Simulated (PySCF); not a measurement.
## Run report: C4H5GaS, geometry relaxation

C4H5GaS, SMILES [GaH2][c]1cccs1, computed with PBE0-D3(BJ)/def2-SVP geometry optimisation, gas phase (PySCF 2.14.0).

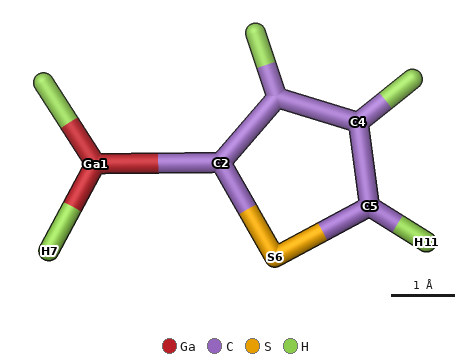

**Figure 1.** The input geometry (stick view, seen on its broad side; atoms are numbered from 1 in the order of the input). Sticks mark near contacts. Bond lengths as drawn: C–C 1.36 to 1.38 Å, C–Ga 2.01 Å, C–H 1.08 to 1.11 Å, C–S 1.72 to 1.75 Å and Ga–H 1.54 to 1.58 Å.

**Input file**
```
{"job": {"xc": "PBE0", "basis": "def2-SVP", "d3": "d3bj", "grid": 1, "shake": 0.01, "kind": "geom"}, "charge": 0, "multiplicity": 1}
Ga     2.510610     0.282180     0.010310
C      0.509440     0.151400    -0.030630
C     -0.338270    -0.893280     0.260300
C     -1.654190    -0.586300     0.109580
C     -1.894460     0.682170    -0.312230
S     -0.422210     1.549510    -0.512410
H      3.191040     1.654050    -0.397770
H      3.399530    -0.906330     0.428210
H      0.051810    -1.847660     0.610710
H     -2.484590    -1.291840     0.311270
H     -2.830610     1.180280    -0.493010
```

The first line tells a small driver script what to run in PySCF; the rest is the geometry in Å.

Command:
```bash
OMP_NUM_THREADS=1 python <driver script> task.json out
```

**Log**
```
step   0  E = -2477.39743038  max force = 0.064118
step   1  E = -2477.40365022  max force = 0.009186
step   2  E = -2477.40383493  max force = 0.004862
step   3  E = -2477.40377438  max force = 0.007818
step   4  E = -2477.40391959  max force = 0.000625
step   5  E = -2477.40392119  max force = 0.000230
optimisation converged
```

**Trajectory as extended XYZ (Å, eV, eV/Å), 6 frames, from step=0 to step=5**
```
11
Properties=species:S:1:pos:R:3:forces:R:3 step=0 energy=-67413.41780
Ga    2.5106    0.2822    0.0103   -0.9521   0.4343  -0.1674
C     0.5094    0.1514   -0.0306    1.5024   0.9336  -0.2537
C    -0.3383   -0.8933    0.2603    2.4822  -0.5722   0.4193
C    -1.6542   -0.5863    0.1096   -3.2971  -0.8477   0.1017
C    -1.8945    0.6822   -0.3122    0.5617   1.0492  -0.2139
S    -0.4222    1.5495   -0.5124   -0.0043  -0.7083   0.1591
H     3.1910    1.6541   -0.3978   -0.1942  -0.1402   0.0357
H     3.3995   -0.9063    0.4282    0.0952  -0.3901   0.1256
H     0.0518   -1.8477    0.6107   -0.0775  -0.1643  -0.0221
H    -2.4846   -1.2918    0.3113    0.4119   0.2997  -0.1029
H    -2.8306    1.1803   -0.4930   -0.5280   0.1059  -0.0814
11
Properties=species:S:1:pos:R:3:forces:R:3 step=1 energy=-67413.58705
Ga    2.4793    0.2494    0.0157    0.0683   0.0202  -0.0001
C     0.5458    0.2420   -0.0575   -0.0997  -0.0705  -0.0049
C    -0.2687   -0.8347    0.2514   -0.4343   0.0963   0.0137
C    -1.6640   -0.5653    0.1094    0.4723  -0.1602   0.0540
C    -1.9000    0.7180   -0.3134   -0.0092   0.0705   0.0172
S    -0.4414    1.5847   -0.5297    0.1000   0.0249  -0.0110
H     3.2683    1.5415   -0.3703    0.0352   0.0706  -0.0198
H     3.2076   -1.0677    0.4698   -0.0812   0.0293  -0.0134
H     0.1251   -1.7946    0.5895    0.0191  -0.0408  -0.0202
H    -2.4466   -1.2932    0.3141   -0.1014  -0.0392   0.0070
H    -2.8653    1.1929   -0.4930    0.0307  -0.0009  -0.0224
11
Properties=species:S:1:pos:R:3:forces:R:3 step=2 energy=-67413.59208
Ga    2.4806    0.2630    0.0114    0.0468   0.0265  -0.0013
C     0.5454    0.2294   -0.0510   -0.0398  -0.0402   0.0024
C    -0.2796   -0.8414    0.2581   -0.0688  -0.0772   0.0316
C    -1.6671   -0.5719    0.1138    0.2500   0.0069   0.0038
C    -1.8888    0.7161   -0.3082   -0.1345   0.1074  -0.0351
S    -0.4281    1.5782   -0.5245   -0.0145  -0.0410   0.0149
H     3.2750    1.5584   -0.3772   -0.0458  -0.0024   0.0004
H     3.2013   -1.0531    0.4648   -0.0104  -0.0196   0.0044
H     0.1105   -1.8071    0.5876    0.0216  -0.0004  -0.0084
H    -2.4605   -1.2949    0.3109    0.0029   0.0336  -0.0052
H    -2.8484    1.1963   -0.4998   -0.0074   0.0064  -0.0076
11
Properties=species:S:1:pos:R:3:forces:R:3 step=3 energy=-67413.59043
Ga    2.4810    0.2676    0.0107    0.0263   0.0534  -0.0118
C     0.5457    0.2093   -0.0433    0.0754   0.0464  -0.0093
C    -0.2814   -0.8601    0.2671    0.0833   0.1333  -0.0667
C    -1.6554   -0.5645    0.1144   -0.4020  -0.1926   0.0437
C    -1.8883    0.7239   -0.3078    0.1803  -0.0641   0.0103
S    -0.4165    1.5655   -0.5182    0.0486   0.0488  -0.0071
H     3.2495    1.5799   -0.3842   -0.0529  -0.0487   0.0154
H     3.2092   -1.0425    0.4613    0.0330  -0.0353   0.0109
H     0.1005   -1.8327    0.5888   -0.0182   0.0509  -0.0033
H    -2.4595   -1.2795    0.3060    0.0326   0.0298  -0.0010
H    -2.8446    1.2062   -0.5089   -0.0065  -0.0221   0.0190
11
Properties=species:S:1:pos:R:3:forces:R:3 step=4 energy=-67413.59438
Ga    2.4834    0.2617    0.0132    0.0083   0.0076  -0.0006
C     0.5484    0.2140   -0.0470   -0.0124  -0.0175  -0.0013
C    -0.2823   -0.8528    0.2611    0.0239  -0.0175   0.0102
C    -1.6628   -0.5690    0.1143   -0.0321  -0.0006  -0.0081
C    -1.8848    0.7205   -0.3090    0.0158   0.0061   0.0004
S    -0.4158    1.5687   -0.5211   -0.0052   0.0127  -0.0035
H     3.2363    1.5778   -0.3812    0.0030  -0.0002   0.0022
H     3.2205   -1.0472    0.4631   -0.0038   0.0044  -0.0025
H     0.1027   -1.8217    0.5869    0.0018   0.0023   0.0005
H    -2.4640   -1.2834    0.3104    0.0046   0.0054  -0.0013
H    -2.8415    1.2045   -0.5048   -0.0038  -0.0029   0.0040
11
Properties=species:S:1:pos:R:3:forces:R:3 step=5 energy=-67413.59443
Ga    2.4833    0.2638    0.0125   -0.0003   0.0024   0.0010
C     0.5478    0.2133   -0.0481    0.0013  -0.0118  -0.0005
C    -0.2820   -0.8541    0.2608    0.0070   0.0073  -0.0023
C    -1.6630   -0.5701    0.1136   -0.0018   0.0047   0.0017
C    -1.8847    0.7198   -0.3086   -0.0030   0.0024  -0.0028
S    -0.4165    1.5684   -0.5219    0.0011  -0.0026   0.0037
H     3.2380    1.5794   -0.3799   -0.0013   0.0020   0.0008
H     3.2199   -1.0450    0.4622    0.0001  -0.0006  -0.0008
H     0.1036   -1.8223    0.5876    0.0014   0.0003  -0.0017
H    -2.4644   -1.2839    0.3102   -0.0023  -0.0014  -0.0001
H    -2.8420    1.2035   -0.5026   -0.0022  -0.0026   0.0009
```

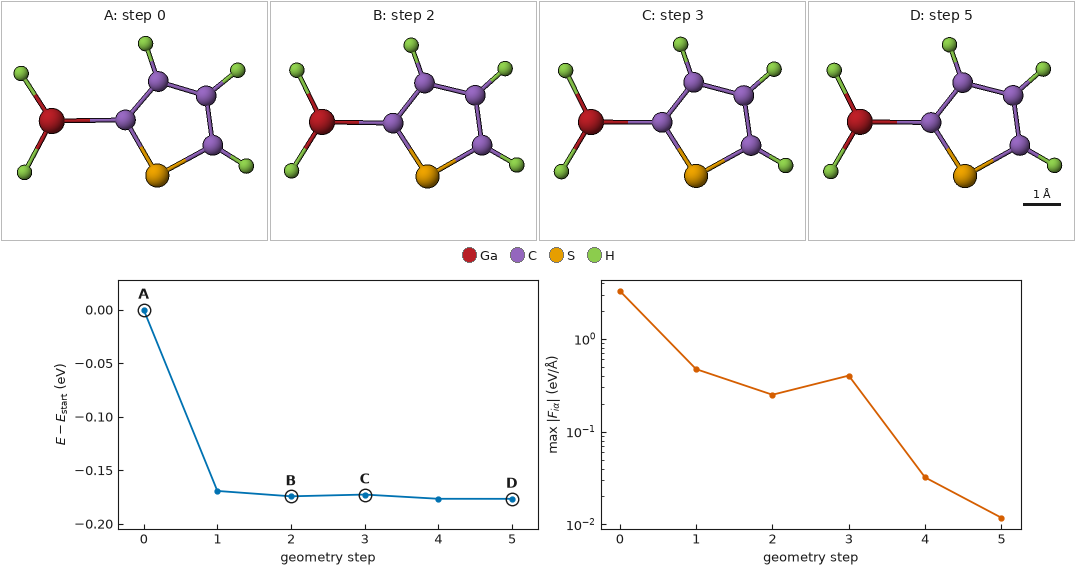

**Figure 2.** Frames of the relaxation (ball-and-stick view, seen at a tilt) above the curves, on which the letters mark them (steps are counted from 0).

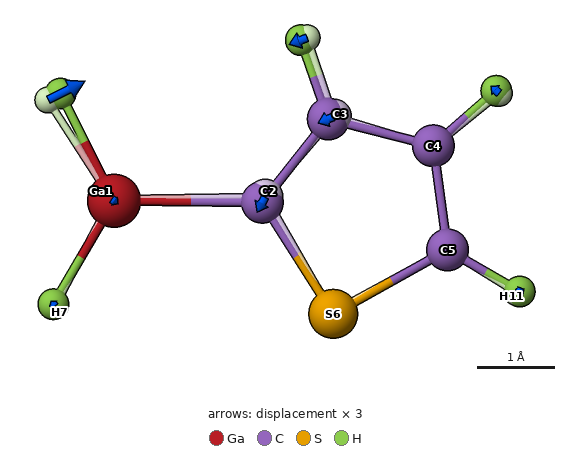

**Figure 3.** Start (faint) and end (solid) with the displacements as blue arrows, magnified 3 times (ball-and-stick view, seen at a tilt). The two geometries are laid on each other by the best rigid fit. H8 moves most after the best rigid fit: 0.19 Å. By element the largest moves are H 0.19 Å, C 0.08 Å, Ga 0.04 Å, S 0.03 Å. Distances before and after: Ga1–C2 2.006 → 1.937 Å, C3–C4 1.360 → 1.418 Å, Ga1–H8 1.542 → 1.568 Å, C2–S6 1.748 → 1.729 Å. Among the angles that change: C2–Ga1–H8 122.0° → 117.2°, Ga1–C2–S6 119.0° → 123.0°, H7–Ga1–H8 119.3° → 123.1°. Over 5 geometry steps the energy falls by 0.177 eV. Largest force component: 3.3 eV/Å at the start, 0.012 eV/Å at the end. (Atoms are counted from 1 in the order of the input.)

**Key numbers**

| quantity | value |
| --- | --- |
| outcome | converged |
| total energy | −2477.403921 hartree |
| dipole moment | 1.13 D |
| point group | Cs |
| hardware | 1 CPU thread, shared host |
| wall time | 36 s |
| peak memory | 0.55 GiB |

Hardware used: one thread of Arm Neoverse V2. The machine was shared with other jobs.
